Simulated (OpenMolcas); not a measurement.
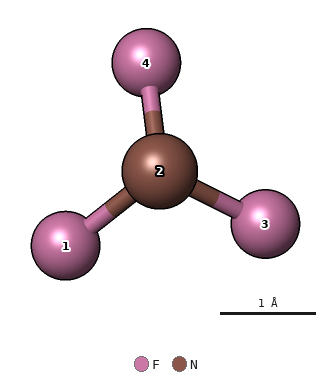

**Figure 1.** The structure as given in the input (ball-and-stick view, seen on its broad side; atoms are numbered from 1 in the order of the input).

# Excited-state calculation, with input and output: NF3 (part 1 of 2)

The run: excited-state calculation of NF3, SMILES FN(F)F. Method and program: MC-PDFT (trevPBE)/STO-3G (OpenMolcas 26.06).

The geometry comes from this level: PBE0-D4/def2-TZVP.

Input file:
```
* F3N MC-PDFT

&gateway
  coord
  4
  angstrom
  F        0.614010       0.000340       1.066930
  N        0.353420      -0.074150      -0.266250
  F       -0.636280      -1.006490      -0.312240
  F       -0.331150       1.080310      -0.488440
  basis=STO-3G
  group=NoSym
  ricd

&seward
  gridinput
  Grid=UltraFine
  End of Grid

&rasscf
  fileorb=$CurrDir/step2.RasOrb
  spin=1
  nactel=4 0 0
  inactive=15
  ras2=4
  ciroot=2 2 1
  orblisting=Nothing

&mcpdft
  ksdft=T:revPBE
```

Command:
```bash
export MOLCAS_MEM=1860
pymolcas step8.inp > step8.log
```

What the program printed:
```
--- Start Module: gateway ---

                                              &GATEWAY

                       available to each process: 1.9 GB of memory, 1 thread

++    Symmetry information:
      ---------------------

                    Character Table for C1

                             E
                    a        1  x, y, xy, Rz, z, xz, Ry, yz, Rx, I
--

++    Basis set information:
      ----------------------

      Basis set label: F.STO-3G.........

      Electronic valence basis set:
      ------------------
      Associated Effective Charge   9.000000 au
      Associated Actual Charge      9.000000 au
      Nuclear Model: Point charge

      Shell  nPrim  nBasis  Cartesian Spherical Contaminant
         s       6       2        X
         p       3       1        X

      Basis set label: N.STO-3G.........

      Electronic valence basis set:
      ------------------
      Associated Effective Charge   7.000000 au
      Associated Actual Charge      7.000000 au
      Nuclear Model: Point charge

      Shell  nPrim  nBasis  Cartesian Spherical Contaminant
         s       6       2        X
         p       3       1        X

      Basis set label: F.STO-3G.........

      Electronic valence basis set:
      ------------------
      Associated Effective Charge   9.000000 au
      Associated Actual Charge      9.000000 au
      Nuclear Model: Point charge

      Shell  nPrim  nBasis  Cartesian Spherical Contaminant
         s       6       2        X
         p       3       1        X
--

++    Molecular structure info:
      -------------------------

                    ************************************************
                    **** Cartesian Coordinates / bohr, angstrom ****
                    ************************************************

     Center  Label                x              y              z                     x              y              z
        1      F1               1.160311       0.000643       2.016205              0.614010       0.000340       1.066930
        2      N2               0.667867      -0.140123      -0.503140              0.353420      -0.074150      -0.266250
        3      F3              -1.202395      -1.901990      -0.590048             -0.636280      -1.006490      -0.312240
        4      F4              -0.625783       2.041490      -0.923018             -0.331150       1.080310      -0.488440

                    ***************************************
                    *    InterNuclear Distances / bohr    *
                    ***************************************

               1 F1            2 N2            3 F3            4 F4
    1 F1       0.000000
    2 N2       2.570878        0.000000
    3 F3       3.999368        2.570916        0.000000
    4 F4       3.999278        2.570849        3.999299        0.000000

                    *******************************************
                    *    InterNuclear Distances / angstrom    *
                    *******************************************

               1 F1            2 N2            3 F3            4 F4
    1 F1       0.000000
    2 N2       1.360450        0.000000
    3 F3       2.116375        1.360470        0.000000
    4 F4       2.116327        1.360435        2.116338        0.000000

                    **************************************
                    *    Valence Bond Angles / degree    *
                    **************************************
                          Atom centers                 Phi
                      1 F1       2 N2       3 F3       102.12
                      1 F1       2 N2       4 F4       102.12
                      3 F3       2 N2       4 F4       102.12
--

            Nuclear Potential Energy            134.27605955 au

--- Stop Module: gateway /rc=_RC_ALL_IS_WELL_ ---

--- Start Module: seward ---

                                              &SEWARD

                       available to each process: 1.9 GB of memory, 1 thread

               SEWARD will generate:
                  Multipole Moment integrals up to order  2
                  Kinetic Energy integrals
                  Nuclear Attraction integrals (point charge)
                  One-Electron Hamiltonian integrals
                  Velocity integrals
                  Orbital angular momentum around ( -0.0470   0.0099   0.0354 )
                  Velocity quadrupole around ( -0.0470   0.0099   0.0354 )
                  RI decomposed two-electron repulsion integrals stored Cholesky style
                   - acCD auxiliary basis
                   - CD Threshold:   1.00E-04

                   Integrals are discarded if absolute value <: 1.00E-14
                   Integral cutoff threshold is set to       <: 1.00E-16

            Nuclear Potential Energy            134.27605955 au

      Basis set specifications :
      Symmetry species         a
      Basis functions           20

--- Stop Module: seward /rc=_RC_ALL_IS_WELL_ ---
--- Module seward spent 1 second ---

--- Start Module: rasscf ---

                                              &RASSCF

                       available to each process: 1.9 GB of memory, 1 thread

      Header of the ONEINT file:
      --------------------------

      OrdInt status: non-squared

      Cartesian coordinates in angstrom:
      -----------------------------------------------------
      No.  Label        X            Y            Z
      -----------------------------------------------------
       1   F1         0.61401000   0.00034000   1.06693000
       2   N2         0.35342000  -0.07415000  -0.26625000
       3   F3        -0.63628000  -1.00649000  -0.31224000
       4   F4        -0.33115000   1.08031000  -0.48844000
      -----------------------------------------------------
      Nuclear repulsion energy =  134.27605955

++    Wave function specifications:
      -----------------------------

      Number of closed shell electrons          30
      Number of electrons in active shells       4
      Max number of holes in RAS1 space          0
      Max nr of electrons in RAS3 space          0
      Number of inactive orbitals               15
      Number of active orbitals                  4
      Number of secondary orbitals               1
      Spin quantum number                      0.0
      State symmetry                             1
--

++    Orbital specifications:
      -----------------------

      Symmetry species                           1
                                                 a
      Frozen orbitals                            0
      Inactive orbitals                         15
      Active orbitals                            4
      RAS1 orbitals                              0
      RAS2 orbitals                              4
      RAS3 orbitals                              0
      Secondary orbitals                         1
      Deleted orbitals                           0
      Number of basis functions                 20
--

++    CI expansion specifications:
      ----------------------------

      Number of CSFs                            20
      Number of spin combinations               21
      Number of determinants                    36
      Number of root(s) required                 2
      Root chosen for geometry opt.              2
      CI roots used                              1     2
      weights                                0.500 0.500
      highest root included in the CI            2
      max. size of the explicit Hamiltonian     20
--

++    Optimization specifications:
      ----------------------------

      RASSCF algorithm: LK RI/DF
      Maximum number of macro iterations       200
      Maximum number of SX iterations          100
      Threshold for RASSCF energy            1.000E-08
      Threshold for max MO rotation          1.000E-01
      Threshold for max BLB element          1.000E-04
      Level shift parameter                  5.000E-01
      Make Quasi-Newton update
--

      The MO-coefficients are taken from the file:
      step2.RasOrb
      Title: RASSCF average (pseudo-natural) orbitals

      Total molecular charge    0.00

      ************************************************************************************************************************
      *                                            Wave function control section                                             *
      ************************************************************************************************************************

                                         RASSCF iterations: Energy and convergence statistics
                                         ----------------------------------------------------

          iter iter root      energy       change     param      element    value   shift minimum  type update hh:mm:ss
 Nr of preliminary CI iterations:   1
        1   1    3    0  -347.57614188    0.00E+00   5.29E-06   12  20 1 -2.39E-06   0.04   0.00    SX    NO    0:00:00
        2   1    3    0  -347.57614188   -5.05E-11   2.71E-06   12  18 1 -1.26E-06   0.04   0.00    SX    NO    0:00:00
        3   1    3    0  -347.57614188   -1.64E-11   1.87E-06   12  18 1 -7.97E-07   0.04   0.00    SX    NO    0:00:00
        4   1    2    0  -347.57614188   -2.56E-12   1.29E-06   12  18 1 -5.27E-07   0.04   0.00    SX    NO    0:00:00
      Convergence after  4 iterations
        5   1    2    0  -347.57614188   -2.73E-12   1.29E-06   12  18 1 -3.69E-07   0.04   0.00    SX    NO    0:00:00

      ************************************************************************************************************************
                                                      Wave function printout:
                       occupation of active orbitals, and spin coupling of open shells (u,d: Spin up or down)
      ************************************************************************************************************************

      Note: transformation to natural orbitals
      has been made, which may change the order of the CSFs.

      printout of CI-coefficients larger than  0.05 for root  1
      energy=    -347.765264
      conf/sym  1111     Coeff  Weight
             1  2200  -0.98639 0.97297
             9  ud20   0.07088 0.00502
            12  0220   0.13236 0.01752

      printout of CI-coefficients larger than  0.05 for root  2
      energy=    -347.387019
      conf/sym  1111     Coeff  Weight
             3  2u0d  -0.98419 0.96863
            10  udud   0.08997 0.00809
            18  0u2d  -0.12939 0.01674

      Natural orbitals and occupation numbers for root  1
      sym 1:   1.953108   1.997781   0.046830   0.002281

      Natural orbitals and occupation numbers for root  2
      sym 1:   1.953739   1.046500   0.047285   0.952476
```

Run time: the OpenMolcas run behind this (4 atoms in its input) took 5.7 s (wall time) on one thread of AMD EPYC 7R43 (Zen 3). The host was shared with other jobs.
